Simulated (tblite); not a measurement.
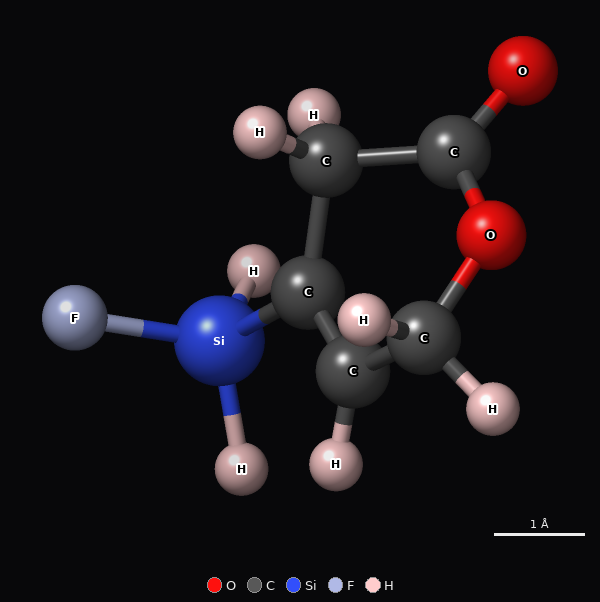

Fig. 1: The structure as given in the input (ball-and-stick view, seen at a tilt).

**C5H7FO2Si: geometry relaxation**

System: C5H7FO2Si.
Method: GFN2-xTB geometry optimisation, gas phase (tblite 0.8.0).

It belongs to a series of runs on one base structure; here: CH2 inserted into a C-C bond.

The input
```
{"job": {"kind": "relax", "xc": "GFN2-xTB", "basis": "xTB"}, "charge": 0, "multiplicity": 1}
O     -1.200600    -2.731900    -0.847100
C     -1.099200    -1.570800    -0.364600
C      0.040800    -1.207100     0.566900
C      0.464400     0.163900     0.100900
Si     2.255800     0.582200     0.100900
F      2.644700     0.904700     1.719400
C     -0.429500     1.047000    -0.280800
C     -1.890300     0.775600    -0.287300
O     -2.025700    -0.595800    -0.657000
H     -0.288400    -1.100300     1.622900
H      0.891400    -1.880000     0.458300
H      2.406200     1.800800    -0.700600
H      3.023200    -0.543300    -0.437700
H     -0.056800     2.013100    -0.599100
H     -2.398600     1.355200    -1.119600
H     -2.345000     0.995600     0.713100
```

The first line tells a small driver script what to run in tblite; the rest is the geometry in Å.

Launch command:
```bash
OMP_NUM_THREADS=1 python <driver script> task.json out
```

What the program printed
```
step      E/eV     max force
  0    -786.39530    4.351
  1    -786.60418    4.729
  2    -786.77032    0.779
  3    -786.83270    0.621
  4    -786.89163    0.736
  5    -786.91465    0.421
  6    -786.93567    0.360
  7    -786.96225    0.417
  8    -786.97821    0.331
  9    -786.99076    0.226
 10    -786.99981    0.212
 11    -787.00819    0.240
 12    -787.01528    0.236
 13    -787.02058    0.192
 14    -787.02441    0.138
 15    -787.02712    0.148
 16    -787.02901    0.128
 17    -787.03045    0.097
 18    -787.03173    0.096
 19    -787.03293    0.104
 20    -787.03395    0.083
 21    -787.03485    0.077
 22    -787.03584    0.114
 23    -787.03710    0.119
 24    -787.03855    0.123
 25    -787.03995    0.092
 26    -787.04107    0.087
 27    -787.04197    0.089
 28    -787.04271    0.060
 29    -787.04328    0.052
 30    -787.04368    0.047
 31    -787.04397    0.052
 32    -787.04422    0.040
 33    -787.04449    0.037
 34    -787.04482    0.044
 35    -787.04526    0.051
 36    -787.04578    0.057
 37    -787.04631    0.057
 38    -787.04682    0.060
 39    -787.04735    0.056
 40    -787.04792    0.063
 41    -787.04845    0.053
 42    -787.04882    0.043
 43    -787.04909    0.039
 44    -787.04932    0.041
 45    -787.04955    0.042
 46    -787.04976    0.047
 47    -787.04994    0.039
 48    -787.05009    0.030
 49    -787.05021    0.032
 50    -787.05029    0.020
 51    -787.05036    0.027
 52    -787.05043    0.029
 53    -787.05054    0.038
 54    -787.05068    0.044
 55    -787.05081    0.035
 56    -787.05092    0.026
 57    -787.05101    0.024
 58    -787.05111    0.031
 59    -787.05124    0.041
 60    -787.05143    0.042
 61    -787.05167    0.049
 62    -787.05194    0.050
 63    -787.05217    0.037
 64    -787.05233    0.037
 65    -787.05246    0.029
 66    -787.05258    0.037
 67    -787.05269    0.030
 68    -787.05278    0.020
 69    -787.05285    0.020
 70    -787.05291    0.024
 71    -787.05298    0.028
 72    -787.05304    0.020
 73    -787.05308    0.015
 74    -787.05311    0.016
 75    -787.05316    0.019
 76    -787.05322    0.024
 77    -787.05332    0.030
 78    -787.05342    0.022
 79    -787.05348    0.017
 80    -787.05352    0.016
 81    -787.05356    0.019
 82    -787.05362    0.024
 83    -787.05371    0.030
 84    -787.05381    0.029
 85    -787.05390    0.020
 86    -787.05397    0.023
 87    -787.05404    0.024
 88    -787.05413    0.026
 89    -787.05427    0.037
 90    -787.05451    0.044
 91    -787.05482    0.049
 92    -787.05513    0.065
 93    -787.05532    0.036
 94    -787.05546    0.027
 95    -787.05551    0.023
 96    -787.05568    0.020
 97    -787.05578    0.023
 98    -787.05591    0.024
 99    -787.05603    0.030
100    -787.05619    0.034
101    -787.05638    0.035
102    -787.05656    0.039
103    -787.05670    0.044
104    -787.05654    0.074
105    -787.05693    0.042
106    -787.05706    0.041
107    -787.05785    0.038
108    -787.05798    0.042
109    -787.05823    0.035
110    -787.05846    0.039
111    -787.05866    0.040
112    -787.05877    0.029
113    -787.05883    0.027
114    -787.05888    0.024
115    -787.05891    0.009
```

Trajectory as extended XYZ (Å, eV, eV/Å), 7 of the 116 frames kept, from step=0 to step=115
```
16
Properties=species:S:1:pos:R:3:forces:R:3 step=0 energy=-786.39530
O    -1.2006   -2.7319   -0.8471    0.0060   4.1330   1.3590
C    -1.0992   -1.5708   -0.3646   -0.9940  -2.8930  -0.9640
C     0.0408   -1.2071    0.5669   -0.3730   1.0450  -0.2290
C     0.4644    0.1639    0.1009    0.0780  -0.7240   0.5320
Si    2.2558    0.5822    0.1009    1.2990   0.5280   0.9550
F     2.6447    0.9047    1.7194   -0.2920  -0.3810  -1.7990
C    -0.4295    1.0470   -0.2808   -0.0780   1.4180   0.0010
C    -1.8903    0.7756   -0.2873    0.2170  -0.1800  -0.5830
O    -2.0257   -0.5958   -0.6570    0.2370  -1.5700   0.1220
H    -0.2884   -1.1003    1.6229    0.0770  -0.4120  -0.5740
H     0.8914   -1.8800    0.4583   -0.4170  -0.3030   0.2390
H     2.4062    1.8008   -0.7006    0.1890  -0.0690   0.3410
H     3.0232   -0.5433   -0.4377    0.0520   0.1660   0.3460
H    -0.0568    2.0131   -0.5991   -0.4090   0.0590  -0.0620
H    -2.3986    1.3552   -1.1196    0.2900  -0.5640   1.0310
H    -2.3450    0.9956    0.7131    0.1180  -0.2520  -0.7150
16
Properties=species:S:1:pos:R:3:forces:R:3 step=19 energy=-787.03293
O    -1.2783   -2.7105   -0.7691    0.0020   0.0660   0.0160
C    -1.1580   -1.5850   -0.3684   -0.0270  -0.0390   0.0300
C    -0.0053   -1.1365    0.5137    0.0600   0.0820   0.0220
C     0.4963    0.2167    0.0894    0.0040   0.0260  -0.0510
Si    2.3448    0.6074    0.0785   -0.0330  -0.0180  -0.0490
F     2.7977    0.8795    1.5997   -0.0240  -0.0080   0.0710
C    -0.4313    1.0945   -0.2850   -0.0260   0.0340   0.0180
C    -1.8749    0.7011   -0.3035    0.0050  -0.0150  -0.0020
O    -2.0632   -0.6567   -0.6911    0.0310   0.0200  -0.0590
H    -0.3813   -1.0757    1.5409   -0.0290  -0.0010   0.0000
H     0.7725   -1.8989    0.4862   -0.0030  -0.0130  -0.0010
H     2.5977    1.8615   -0.6108    0.0000   0.0020  -0.0040
H     3.1451   -0.5325   -0.3341   -0.0250  -0.0250  -0.0170
H    -0.1927    2.0964   -0.6050   -0.0010  -0.0300  -0.0050
H    -2.4379    1.2881   -1.0351    0.0060  -0.0270   0.0100
H    -2.3390    0.8594    0.6824    0.0620  -0.0520   0.0210
16
Properties=species:S:1:pos:R:3:forces:R:3 step=38 energy=-787.04682
O    -1.2436   -2.7074   -0.7567    0.0010  -0.0120  -0.0280
C    -1.1386   -1.5731   -0.3804    0.0070  -0.0090  -0.0020
C    -0.0112   -1.0960    0.5225   -0.0040  -0.0030  -0.0030
C     0.4945    0.2411    0.0594   -0.0310   0.0280   0.0270
Si    2.3457    0.5968    0.0651   -0.0170  -0.0040   0.0290
F     2.7495    0.8139    1.6110    0.0100  -0.0020   0.0190
C    -0.4368    1.1128   -0.3192   -0.0290   0.0180   0.0040
C    -1.8728    0.6894   -0.2958    0.0130  -0.0200   0.0120
O    -2.0266   -0.6488   -0.7596    0.0160  -0.0120   0.0060
H    -0.4198   -1.0134    1.5361   -0.0160   0.0570  -0.0120
H     0.7701   -1.8550    0.5416   -0.0160  -0.0260  -0.0130
H     2.6500    1.8589   -0.5845    0.0010   0.0130  -0.0140
H     3.1128   -0.5634   -0.3512    0.0120  -0.0200  -0.0310
H    -0.2070    2.1035   -0.6739   -0.0030   0.0000  -0.0100
H    -2.4969    1.3006   -0.9527    0.0290  -0.0440   0.0200
H    -2.2769    0.7490    0.7269    0.0250   0.0360  -0.0020
16
Properties=species:S:1:pos:R:3:forces:R:3 step=58 energy=-787.05111
O    -1.1821   -2.6959   -0.8074    0.0060   0.0080   0.0180
C    -1.1163   -1.5721   -0.3933    0.0240   0.0190  -0.0070
C    -0.0233   -1.0772    0.5415   -0.0120  -0.0070   0.0070
C     0.4924    0.2493    0.0559   -0.0040   0.0000   0.0100
Si    2.3458    0.5864    0.0567    0.0100   0.0010   0.0120
F     2.7571    0.7570    1.6068    0.0110  -0.0080   0.0020
C    -0.4402    1.1154   -0.3328   -0.0020  -0.0060  -0.0050
C    -1.8708    0.6789   -0.2860   -0.0140  -0.0180  -0.0020
O    -2.0203   -0.6571   -0.7571   -0.0010  -0.0110  -0.0050
H    -0.4776   -0.9479    1.5304   -0.0040  -0.0060   0.0070
H     0.7540   -1.8364    0.6179   -0.0110   0.0030  -0.0100
H     2.6591    1.8643   -0.5595   -0.0030  -0.0080  -0.0050
H     3.0959   -0.5719   -0.3994    0.0010   0.0090  -0.0150
H    -0.2175    2.0999   -0.7064    0.0030   0.0110  -0.0100
H    -2.5172    1.2813   -0.9261    0.0110   0.0150   0.0000
H    -2.2466    0.7349    0.7473   -0.0160  -0.0040   0.0020
16
Properties=species:S:1:pos:R:3:forces:R:3 step=77 energy=-787.05332
O    -1.1367   -2.6924   -0.8064    0.0020   0.0270   0.0130
C    -1.0952   -1.5673   -0.3922    0.0010  -0.0080   0.0000
C    -0.0373   -1.0609    0.5762   -0.0030  -0.0170   0.0010
C     0.4861    0.2617    0.0888    0.0040  -0.0130   0.0030
Si    2.3425    0.5819    0.0516    0.0030  -0.0030  -0.0010
F     2.8209    0.6799    1.5881   -0.0070  -0.0050  -0.0030
C    -0.4435    1.1212   -0.3224    0.0130   0.0010   0.0070
C    -1.8712    0.6742   -0.2991   -0.0060  -0.0180  -0.0050
O    -1.9954   -0.6602   -0.7834   -0.0150  -0.0150  -0.0040
H    -0.5258   -0.9269    1.5485    0.0070   0.0070  -0.0090
H     0.7385   -1.8173    0.6825    0.0110   0.0020   0.0000
H     2.6397    1.8793   -0.5308    0.0030   0.0030   0.0100
H     3.0656   -0.5568   -0.4900   -0.0040   0.0030  -0.0030
H    -0.2165    2.1013   -0.7046   -0.0060   0.0170  -0.0120
H    -2.5120    1.2756   -0.9451    0.0040   0.0120  -0.0120
H    -2.2672    0.7156    0.7268   -0.0070   0.0060   0.0150
16
Properties=species:S:1:pos:R:3:forces:R:3 step=96 energy=-787.05568
O    -1.1111   -2.7035   -0.7502   -0.0130   0.0120   0.0000
C    -1.0819   -1.5698   -0.3589   -0.0080  -0.0170   0.0050
C    -0.0306   -1.0367    0.5998    0.0090   0.0120   0.0020
C     0.4801    0.2829    0.0893    0.0120  -0.0070   0.0030
Si    2.3395    0.5839    0.0450   -0.0020  -0.0020   0.0050
F     2.8392    0.4939    1.5750    0.0010  -0.0020  -0.0050
C    -0.4555    1.1275   -0.3384    0.0180  -0.0060  -0.0060
C    -1.8802    0.6678   -0.3235    0.0060  -0.0060  -0.0050
O    -1.9901   -0.6803   -0.7719   -0.0020  -0.0030  -0.0030
H    -0.5147   -0.8876    1.5715   -0.0140  -0.0020  -0.0060
H     0.7534   -1.7831    0.7186    0.0050   0.0050  -0.0020
H     2.6675    1.9300   -0.3923   -0.0180  -0.0030   0.0070
H     3.0213   -0.5056   -0.6358    0.0050   0.0150   0.0010
H    -0.2362    2.1054   -0.7325   -0.0030  -0.0080  -0.0090
H    -2.5112    1.2466   -0.9998   -0.0020   0.0100   0.0000
H    -2.2969    0.7377    0.6926    0.0050   0.0020   0.0120
16
Properties=species:S:1:pos:R:3:forces:R:3 step=115 energy=-787.05891
O    -1.1380   -2.7277   -0.6552   -0.0010  -0.0020  -0.0030
C    -1.0931   -1.5800   -0.3098   -0.0030   0.0020   0.0030
C    -0.0330   -1.0209    0.6248    0.0000   0.0020   0.0040
C     0.4830    0.2801    0.0757    0.0010   0.0020   0.0010
Si    2.3389    0.5964    0.0451    0.0040  -0.0030  -0.0030
F     2.8621    0.2529    1.5300    0.0000   0.0080  -0.0050
C    -0.4469    1.1133   -0.3853    0.0050   0.0020  -0.0020
C    -1.8743    0.6638   -0.3548    0.0040   0.0010   0.0000
O    -1.9944   -0.6982   -0.7549   -0.0030  -0.0020   0.0000
H    -0.5142   -0.8409    1.5928   -0.0050  -0.0020   0.0030
H     0.7497   -1.7649    0.7647   -0.0020  -0.0040  -0.0020
H     2.6287    2.0049   -0.1642    0.0050  -0.0050   0.0060
H     3.0346   -0.3427   -0.8200   -0.0040   0.0060   0.0000
H    -0.2214    2.0753   -0.8130   -0.0010   0.0030  -0.0010
H    -2.5032    1.2249   -1.0479    0.0020  -0.0030  -0.0010
H    -2.2861    0.7726    0.6605   -0.0010  -0.0040   0.0010
```

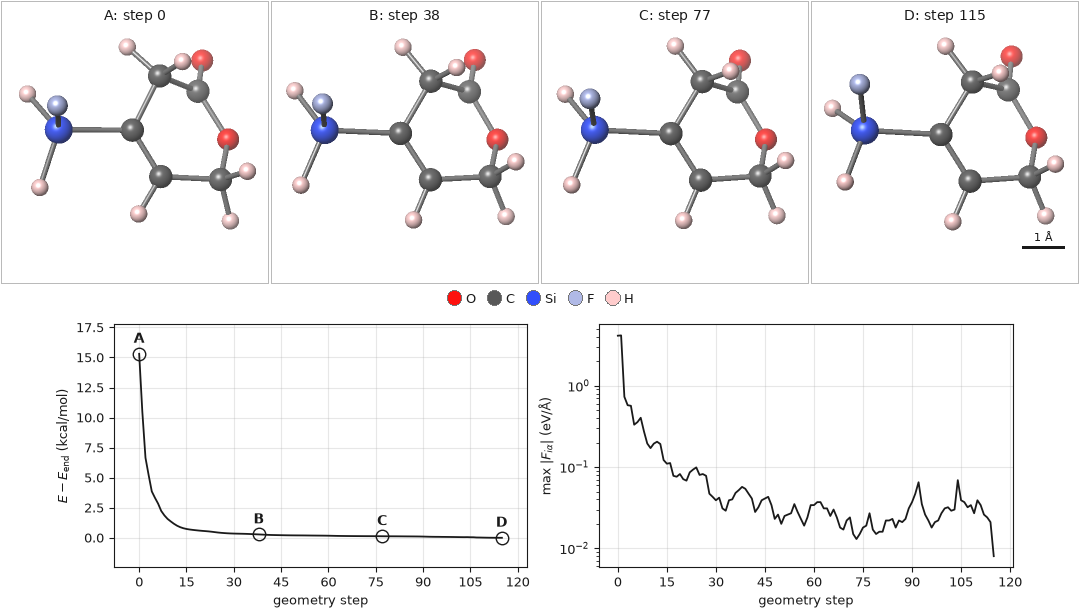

Fig. 2: Frames of the relaxation (ball-and-stick view, seen at a tilt) above the curves, on which the letters mark them (steps are counted from 0).

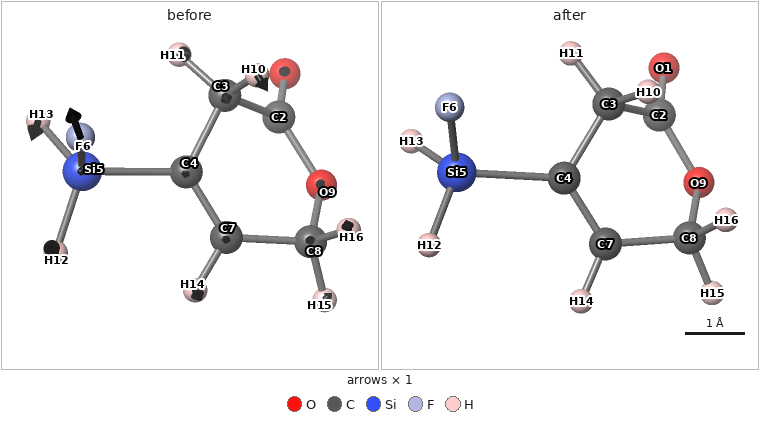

Fig. 3: Before (left) and after (right) the relaxation, at one scale (ball-and-stick view, seen at a tilt). The black arrows give the displacements, at true length. F6 moves most after the best rigid fit: 0.71 Å. By element the largest moves are F 0.71 Å, H 0.62 Å, C 0.21 Å, O 0.20 Å, Si 0.10 Å. Distances before and after: Si5–F6 1.696 → 1.611 Å, O1–C2 1.261 → 1.199 Å, C4–Si5 1.840 → 1.883 Å, C8–H15 1.134 → 1.091 Å. Among the angles that change: F6–Si5–H13 112.1° → 104.8°, C4–C7–H14 116.8° → 123.4°, C2–C3–C4 103.8° → 109.5°. The energy falls by 15.3 kcal/mol in 115 geometry steps. Largest force component: 4.1 eV/Å at the start, 0.008 eV/Å at the end. (Atoms are counted from 1 in the order of the input.)

Summary

| quantity | value |
| --- | --- |
| outcome | converged |
| total energy | −787.0589 eV |
| hardware | 1 CPU thread, shared host |
| wall time | 1.4 s |
| peak memory | 0.18 GiB |

Hardware used: one thread of Arm Neoverse N1. The machine was shared with other jobs.
